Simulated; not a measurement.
# SrHfO3 (model cell, started as cubic perovskite with Hf in the octahedra): relaxing the cell for a phonon run

Task: relax SrHfO3 (model cell, started as cubic perovskite with Hf in the octahedra) tightly.

Main program and level: unnamed code; DFT PBEsol, scalar-relativistic, plane waves, PAW; PAW set soft_1.

The structure was built from a prototype and need not be the compound's stable phase.

## Step 1: Starting point

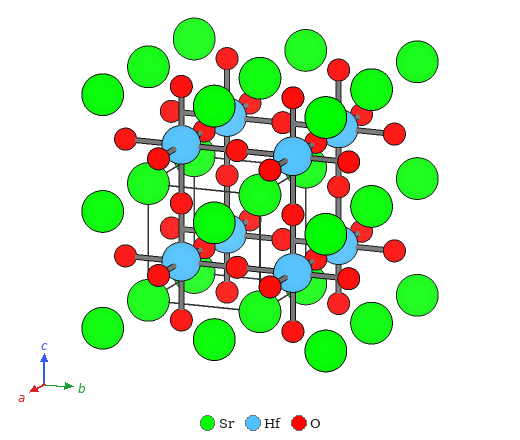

The starting structure, seen slightly off an axis (strontium green, hafnium blue, oxygen red). 2×2×2 cells are drawn. Some periodic images of atoms are drawn too.

## Step 2: A coarse first look

First a cheap look: the gap decides the mesh and the occupations, the pressure tells how far the cell has to move.

Contents of input.yaml:

```yaml
crystal:
  lattice:
    - [4.1, 0.0, 0.0]
    - [0.0, 4.1, 0.0]
    - [0.0, 0.0, 4.1]
  atoms:
    - { symbol: Sr, position: [0.0, 0.0, 0.0] }
    - { symbol: Hf, position: [0.5, 0.5, 0.5] }
    - { symbol: O, position: [0.5, 0.5, 0.0] }
    - { symbol: O, position: [0.5, 0.0, 0.5] }
    - { symbol: O, position: [0.0, 0.5, 0.5] }
kpoints:
  mp_grid: { grid: [4, 4, 4] }
hamiltonian:
  xc: pbesol
  pseudopotentials: { kind: paw, paw: { folder: soft_1 }, xc_functional: pbe }
scf:
  occupations: { method: gaussian, width: 0.1 }
output:
  forces: true
  stress: true
  eigenvalues: true
```

On the command line:

```
dft run input.yaml --threads 8 --pin off --max-ram 16384MiB --backend cpu --events-out ev --progress --plain --runs-dir out
```

Numbers of over 12 decimals in the logs are rounded to 6 here.

The program printed:

```text
Engine: dft, x86_64-unknown-linux-gnu
Pseudopotentials: kind: paw
Pseudopotential: Sr, paw, valence charge 10, recommended cutoff 420 eV (normal), soft_1/Sr.paw
Pseudopotential: Hf, paw, valence charge 26, recommended cutoff 420 eV (normal), soft_1/Hf.paw
Pseudopotential: O, paw, valence charge 6, recommended cutoff 420 eV (normal), soft_1/O.paw
Functional definition: PBEsol
[...]
k-point 0: bands = [... 23 lower, 9.4250, 10.2438, 10.2438, 10.2438, 14.1381, 14.1381, 14.1381, 15.0086, ... 2 higher]
  k-point 1: bands = [... 23 lower, 8.8917, 9.0584, 10.1076, 10.1076, 14.3907, 15.4647, 15.4647, 16.0317, ... 2 higher]
  k-point 2: bands = [... 23 lower, 8.3736, 8.7470, 10.0384, 10.0384, 14.7178, 16.9101, 17.0501, 17.0501, ... 2 higher]
  k-point 9: bands = [... 23 lower, 6.8641, 10.4119, 10.4119, 10.4119, 16.6312, 16.6312, 16.6312, 18.7078, ... 2 higher]
[key lines of the parts left out:]
SCF converged after 10 iterations
Free energy (F): -20782.769364 eV
Fermi energy:    12.274976 eV
P = ⅓ Tr σ = 0.8267 GPa (8.267 kbar)
```

The job ended after 1.3 s (8 threads of Intel Xeon at 2.70GHz, shared host; peak memory 0.42 GiB).

A gap read on the k-mesh alone can miss the band edges.

This step gave:

* pressure: 0.8267 GPa
* gap on the k-mesh: 3.726 eV
* volume per atom: 13.78 Å³
* direct gap on mesh: 3.894 eV

The coarse mesh shows a gap of 3.73 eV and a pressure of 0.8 GPa.

## Step 3: Relaxation

Harmonic phonons are second derivatives at a point where the forces vanish, and they are wanted at zero stress, so atoms and cell are relaxed first.

input.yaml, the sections that differ from step 2:

```yaml
kpoints:
  mp_grid: { grid: [6, 6, 6] }
scf:
  occupations: { method: gaussian, width: 0.02 }
relax:
  adjacent_minimum: "off"
  f_tol: 0.005
  max_steps: 80
  cell: { stress_tol: 0.05 }
# crystal, hamiltonian, output: as in step 2
```

The program printed:

```text
[...]
Crystal: 5 atoms, lattice volume = 68.921 Å³
Basis set: ecut = 420 eV, 1357 PW (Γ), exchange–correlation on 60×60×60 points (8 copies of the dense FFT grid, shifted against one another)
Bands: 33, of which v1, the nominal top of the filled ones, is band 27 counted from 1 (26 counted from 0)
Symmetry: 48 space group operations
[...]
k-points: 20 of 216
[...]
SCF iter   1: F=—  HF=-20784.009498 eV  |F-HF|=—  |Δ(HF+E_count)|=         —  Δρ=9.13e-2  dr2=4.68e0  ethr=3.10e-3  ⟨swp⟩=8.2  Hψ=3091  notcnv=0
[...]
SCF iter  10: F=-20782.779307 eV  HF=-20782.779307 eV  |F-HF|=6.18e-11  |Δ(HF+E_count)|=   2.07e-9  Δρ=1.62e-6  dr2=1.32e-9  ethr=1.85e-10  ⟨swp⟩=12.2  Hψ=3255  notcnv=0
SCF 1 converged in 10 iterations: F = -20782.779307 eV  dr2 = 1.32e-9
[...]
relax step   1: F+E_penalty+E_count = -20782.77930675 eV  Δ(F+E_penalty+E_count) = +0.000e0 eV  max|allowed force component| = 2.219e-29 eV/Å  Δτ_max = 0.0000 Å  P = +0.789 GPa  Ω = 68.921 Å³  (10 SCF iters, dr2 threshold 1.00e-7 eV, accepted)
Crystal: 5 atoms, lattice volume = 69.340 Å³
[...]
iter 1 solved again at ethr=7.68e-7 eV; its pass at ethr=3.10e-3 eV (dr2=4.15e-4 eV) is discarded
[...]
SCF iter   6: F=-20782.779015 eV  HF=-20782.779015 eV  |F-HF|=6.61e-9  |Δ(HF+E_count)|=   1.18e-7  Δρ=4.05e-6  dr2=8.57e-9  ethr=3.84e-10  ⟨swp⟩=5.0  Hψ=2534  notcnv=0
SCF 2 converged in 6 iterations: F = -20782.779015 eV  dr2 = 8.57e-9
relax step   2: F+E_penalty+E_count = -20782.77901523 eV  Δ(F+E_penalty+E_count) = +2.915e-4 eV  max|allowed force component| = 8.982e-29 eV/Å  Δτ_max = 0.0000 Å  P = -0.281 GPa  Ω = 69.340 Å³  energy of the carried Pulay correction = -9.477e-4 eV  (6 SCF iters, dr2 threshold 5.00e-7 eV, accepted)
Crystal: 5 atoms, lattice volume = 69.229 Å³
[...]
SCF iter   4: F=-20782.779363 eV  HF=-20782.779363 eV  |F-HF|=2.12e-8  |Δ(HF+E_count)|=   3.13e-7  Δρ=9.27e-6  dr2=5.09e-8  ethr=3.66e-10  ⟨swp⟩=6.5  Hψ=3137  notcnv=0
SCF 3 converged in 4 iterations: F = -20782.779363 eV  dr2 = 5.09e-8
relax step   3: F+E_penalty+E_count = -20782.77936284 eV  Δ(F+E_penalty+E_count) = -3.476e-4 eV  max|allowed force component| = 1.003e-29 eV/Å  Δτ_max = 0.0000 Å  P = -0.003 GPa  Ω = 69.229 Å³  energy of the carried Pulay correction = -6.980e-4 eV  (4 SCF iters, dr2 threshold 1.98e-7 eV, accepted)
[...]
SCF iter   1: F=—  HF=-20782.780231 eV  |F-HF|=—  |Δ(HF+E_count)|=         —  Δρ=3.77e-5  dr2=2.02e-7  ethr=4.57e-6  ⟨swp⟩=3.1  Hψ=4777  notcnv=0
eigensolver tolerance schedule: the retry pair's looser diagonalisation over-reported the residual by 12206.66 of it (diagonalisation noise at an unbounded share of the residual, at the tolerance the schedule requests for it); recorded, not acted on — ethr = c·dr2/N_el stays at c = 1.0e-1
[...]
SCF iter   2: F=—  HF=-20782.780256 eV  |F-HF|=—  |Δ(HF+E_count)|=   2.52e-5  Δρ=1.84e-5  dr2=6.45e-8  ethr=3.74e-10  ⟨swp⟩=3.9  Hψ=1951  notcnv=0
[...]
SCF iter   7: F=-20782.780256 eV  HF=-20782.780256 eV  |F-HF|=0.00e0  |Δ(HF+E_count)|=  1.46e-11  Δρ=7.39e-8  dr2=4.32e-12  ethr=1.00e-12  ⟨swp⟩=5.0  Hψ=2340  notcnv=0
SCF 4 converged in 7 iterations: F = -20782.780256 eV  dr2 = 4.32e-12
relax step   4: F+E_penalty+E_count = -20782.78025579 eV  Δ(F+E_penalty+E_count) = -8.929e-4 eV  max|allowed force component| = 3.506e-29 eV/Å  Δτ_max = 0.0000 Å  P = +0.019 GPa  Ω = 69.229 Å³  stress off target by 1.90e-2 GPa  SCF on the basis re-selected at this cell (its energy is not comparable with the rows above)  (7 SCF iters)
basis re-selected at this cell: Δ(F+E_penalty+E_count) = -8.929e-4 eV, ΔP = +0.022 GPa vs the last step (what re-selecting the basis moved, of the pressure what is left beyond the Pulay correction that the steps carried, after the strain that the cell walked since its last selection, with what the two solves' SCF thresholds leave and, on support functions, any second-order correction that the steps lacked; it is no m [...]
SCF converged after 7 iterations
Free energy (F): -20782.780256 eV
[...]
Internal energy: -20782.780256 eV  (E = F + TS)
E sigma→0 (E₀):  -20782.780256 eV
Fermi energy:    12.208867 eV
[...]
--- Stress (GPa, compression-positive) ---
        0.018970      -0.000000       0.000000
       -0.000000       0.018970       0.000000
        0.000000       0.000000       0.018970
  P = ⅓ Tr σ = 0.0190 GPa (0.190 kbar)
--- Band table (eV; the first three rows and the last of 20) ---
  k-point 0: bands = [... 23 lower, 9.3659, 10.1710, 10.1710, 10.1710, 14.0708, 14.0708, 14.0708, 14.9126, ... 2 higher]
  k-point 1: bands = [... 23 lower, 9.1758, 9.3489, 10.0870, 10.0870, 14.1897, 14.7306, 14.7306, 15.4863, ... 2 higher]
  k-point 2: bands = [... 23 lower, 8.5934, 8.8421, 9.9963, 9.9963, 14.4714, 16.0938, 16.0938, 16.3689, ... 2 higher]
  k-point 19: bands = [... 23 lower, 6.8142, 10.3469, 10.3469, 10.3469, 16.5519, 16.5519, 16.5519, 18.6075, ... 2 higher]
--- Relaxed structure (3 steps of the walk, 3 accepted, 1 SCFs on fresh bases) ---
  F+E_penalty+E_count = -20782.78025579 eV   max|allowed force component| = 3.506e-29 eV/Å   (the final SCF, on the basis selected at the relaxed cell)
  cell:  # Å, volume = 69.2293 Å³
    - [4.106103, 0, 0]
    - [0, 4.106103, 0]
    - [0, 0, 4.106103]
  atoms:
    - { symbol: Sr, position: [0, 0, 0] }
    - { symbol: Hf, position: [0.5, 0.5, 0.5] }
    - { symbol: O, position: [0.5, 0.5, 0] }
    - { symbol: O, position: [0.5, 0, 0.5] }
    - { symbol: O, position: [0, 0.5, 0.5] }
```

It took 4.7 s on 8 threads; peak memory 0.48 GiB.

The steps of the relaxation:

| step | energy less that of the first step (eV) | largest force component (eV/Å) | pressure (GPa) | volume (Å³) |
| --- | --- | --- | --- | --- |
| 1 | 0.0000 | 0.0000 | 0.79 | 68.92 |
| 2 | 0.0003 | 0.0000 | -0.28 | 69.34 |
| 3 | -0.0001 | 0.0000 | 0.00 | 69.23 |
| 4* | -0.0009 | 0.0000 | 0.02 | 69.23 |

Relaxation steps marked * repeat the geometry before them on a plane-wave basis chosen anew for their cell, so energy and pressure can jump there.

The run keeps the 48 symmetry operations that it works with, so distortions that break them were not tested.

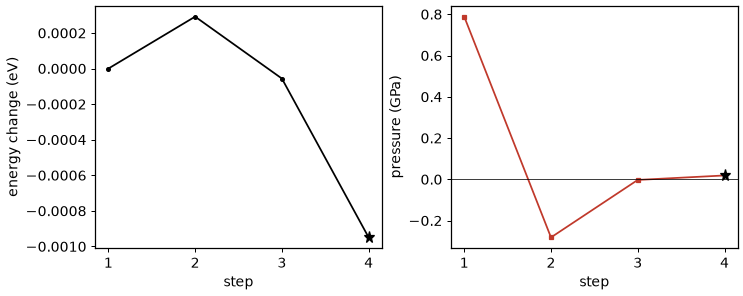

Energy and pressure along the relaxation. Stars mark steps on a basis chosen anew.

| conventional cell, symmetrised | before | after | change |
| --- | --- | --- | --- |
| a (Å) | 4.100 | 4.106 | +0.1 % |
| b (Å) | 4.100 | 4.106 | +0.1 % |
| c (Å) | 4.100 | 4.106 | +0.1 % |
| volume (Å³/atom) | 13.78 | 13.85 | +0.4 % |

This step gave:

```
pressure           : 0.01897 GPa
gap on the k-mesh  : 3.724 eV
volume per atom    : 13.85 Å³
direct gap on mesh : 3.900 eV
```

In this step the volume went from 13.78 to 13.85 Å³/atom.

## Step 4: Tight relaxation

Phonons need a cell at rest on their own settings, so the relaxation is repeated with tight tolerances on forces and stress, using the mesh and the filling of the phonon run that follows.

input.yaml, the sections that differ from step 3:

```yaml
crystal:
  lattice:
    - [4.1061034607, 0.0, 0.0]
    - [0.0, 4.1061034607, 0.0]
    - [0.0, 0.0, 4.1061034607]
  atoms:
    - { symbol: Sr, position: [0.0, 0.0, 0.0] }
    - { symbol: Hf, position: [0.5, 0.5, 0.5] }
    - { symbol: O, position: [0.5, 0.5, 0.0] }
    - { symbol: O, position: [0.5, 0.0, 0.5] }
    - { symbol: O, position: [0.0, 0.5, 0.5] }
kpoints:
  mp_grid: { grid: [8, 8, 8] }
scf:
  occupations: { method: fixed }
relax:
  adjacent_minimum: "off"
  f_tol: 0.001
  max_steps: 60
  cell: { stress_tol: 0.01 }
# hamiltonian, output: as in step 3
```

The program printed:

```text
[...]
Crystal: 5 atoms, lattice volume = 69.229 Å³
Basis set: ecut = 420 eV, 1357 PW (Γ), exchange–correlation on 60×60×60 points (8 copies of the dense FFT grid, shifted against one another)
Bands: 33, of which v1, the nominal top of the filled ones, is band 27 counted from 1 (26 counted from 0)
[... 1 set-up line as in the run before ...]
[...]
k-points: 35 of 512
[...]
--- Relaxed structure (2 steps of the walk, 2 accepted, 1 SCFs on fresh bases) ---
[...]
cell:  # Å, volume = 69.2384 Å³
    - [4.106284, 0.0, 0.0]
    - [0.0, 4.106284, 0]
    - [0.0, 0, 4.106284]
  atoms:
    - { symbol: Sr, position: [0, 0, 0] }
    - { symbol: Hf, position: [0.5, 0.5, 0.5] }
    - { symbol: O, position: [0.5, 0.5, 0] }
    - { symbol: O, position: [0.5, 0, 0.5] }
    - { symbol: O, position: [0, 0.5, 0.5] }
[key lines of the parts left out:]
SCF converged after 10 iterations
Free energy (F): -20782.780491 eV
Fermi energy:    10.345010 eV
P = ⅓ Tr σ = -0.0057 GPa (-0.057 kbar)
```

It took 4.8 s on 8 threads; peak memory 0.52 GiB.

Little changed from the start: no atom moved by 0.005 Å and no cell edge by 0.1 %.

Numbers from this step:

| Item | Value |
| --- | --- |
| pressure | -0.005673 GPa |

The forces vanish by symmetry and the pressure is -0.006 GPa, within the tolerances set. The cell now holds 13.85 Å³/atom.

## Step 5: Outcome

```json
{"space group after relaxation (within 0.01 Å)": "Pm-3m", "lattice constant a": "4.106 Å", "lattice constant b": "4.106 Å", "lattice constant c": "4.106 Å", "volume per atom": "13.8 Å³", "gap on the k-mesh": "3.72 eV"}
```

What this shows: The forces vanish by symmetry and the pressure is -0.006 GPa, within the tolerances set. The cell now holds 13.85 Å³/atom. The relaxation keeps the symmetry of its start, so it says nothing on stability against lower symmetry. Spin-orbit coupling is left out, which can matter for the heavy elements here. The PAW files were made for PBE and serve the other functionals too. The starting cell was built on a prototype and not taken from a measurement, so the phase need not exist.

[Logs are printed without paths, hosts, clocks, repeated set-up lines and the standing remarks that a program may print on its own settings, such as how far it seeks lower states.]

[Hosts, paths, dates, database ids (printed as entryN), source tags and the programs' standing remarks are cut or masked in the printed files.]
